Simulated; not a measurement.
## Electronic structure of Cl4Si···H4OSi in real space

Input file:

```
crystal:
  periodic: [false, false, false]
  atoms:
    - { symbol: Si, position_ang: [0.489323, 0.132261, -0.071063] }
    - { symbol: Cl, position_ang: [0.473647, 0.029474, 2.028307] }
    - { symbol: Cl, position_ang: [2.462912, 0.367421, -0.57564] }
    - { symbol: Cl, position_ang: [-0.492497, 1.760018, -0.781731] }
    - { symbol: Cl, position_ang: [-0.089304, -1.615828, -0.939716] }
    - { symbol: O, position_ang: [-2.242584, -0.223855, 0.803582] }
    - { symbol: Si, position_ang: [-3.543402, -0.977999, 0.098453] }
    - { symbol: H, position_ang: [-3.303112, -2.427468, -0.058316] }
    - { symbol: H, position_ang: [-4.75687, -0.792109, 0.923961] }
    - { symbol: H, position_ang: [-3.726218, -0.357473, -1.224456] }
    - { symbol: H, position_ang: [-2.058794, -0.327241, 1.748419] }
basis:
  gaussian: { orbitals: def2-SVP }
hamiltonian:
  xc: hf
relax:
  f_tol: 0.03
  max_steps: 50
output:
  orbitals: {}
```

Run with:

```sh
dft run input.yaml --threads 4 --pin off --max-ram 5120MiB --backend cpu --events-out ev --progress --plain --runs-dir out
```

The fields are those of the run's last geometry, not of the input's.

Theory: RHF/def2-SVP.

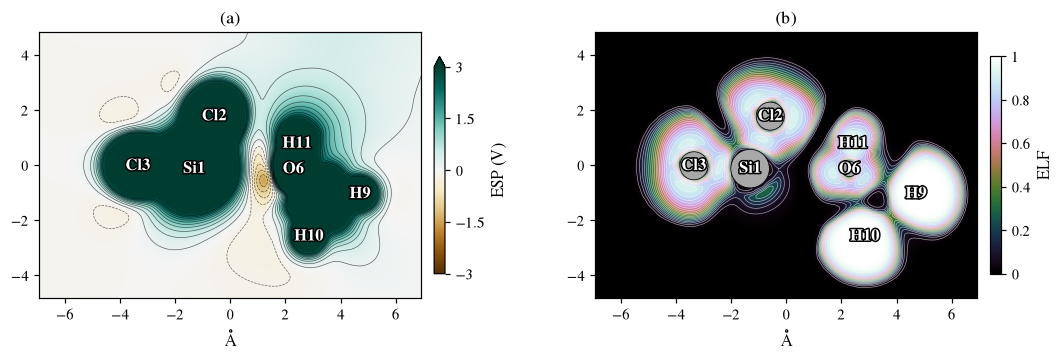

Figure 1. (a) molecular electrostatic potential; (b) ELF on the plane of atoms Cl2, Si1 and Cl3. Grey discs cover the atomic cores in the ELF map.

Describe what can be read from this map.

Answer.
- The section cuts through Si, Cl, O and H sites.
- Si1···O6 (3.60 Å): the ELF dips to about 0 between them (a weak contact between the two molecules).
- Si–Cl (2.04 Å): the ELF peaks at about 0.90 between the atoms: a shared but strongly polarised pair.
- O–H (0.94 Å): the ELF climbs to about 1 towards the hydrogen, as it does in any bond to H (an ordinary covalent bond to hydrogen).
- The ELF also peaks beside Cl3 and Cl2, away from the bonds: lone-pair regions.
- Outside the dense part of the complex the potential is most negative (−1.5 V) near O6.

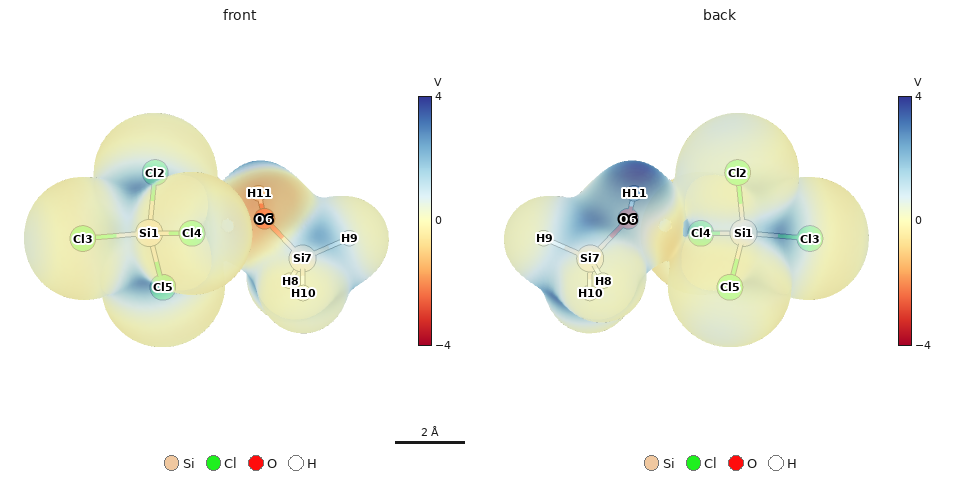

Figure 2. The molecular electrostatic potential painted on the density surface at 0.004 e/bohr³, seen from the front and from behind; the colour scale runs from red (negative) to blue (positive).

Which sites attract a positive test charge, and which a negative one?

Answer. A positive charge is drawn to the negative regions and a negative charge to the positive ones. The most negative region (about −1.5 V) lies over O6, the most positive (about +3.4 V) over H11. Cl3 shows a σ-hole: about +0.5 V at the tip opposite its bond, against about −0.1 V on its flanks. Cl4 shows a σ-hole: about +0.5 V at the tip opposite its bond, against about −0.3 V on its flanks. Cl5 shows a σ-hole: about +0.5 V at the tip opposite its bond, against about 0.0 V on its flanks. O6 is a likely acceptor of a hydrogen bond.

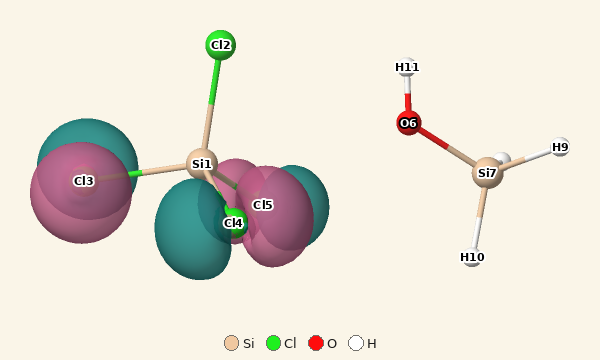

Figure 3. The HOMO−1 at ±0.15 Å⁻³ᐟ² (teal and pink are the two phases), seen at a tilt.

Where does this orbital lie, and at what energy?

Answer. Its weight (Hirshfeld) is mainly on Cl3 (about 35 %), Cl4 (about 35 %) and Cl5 (about 20 %); largely a combination of lone pairs on Cl3, Cl4 and Cl5. Its energy is −12.68 eV.

The run behind this (11 atoms in its input) took 14 s (wall time) on 4 threads of Arm Neoverse V2, with a peak memory of 0.43 GiB. The host was shared, and the program was a development build.
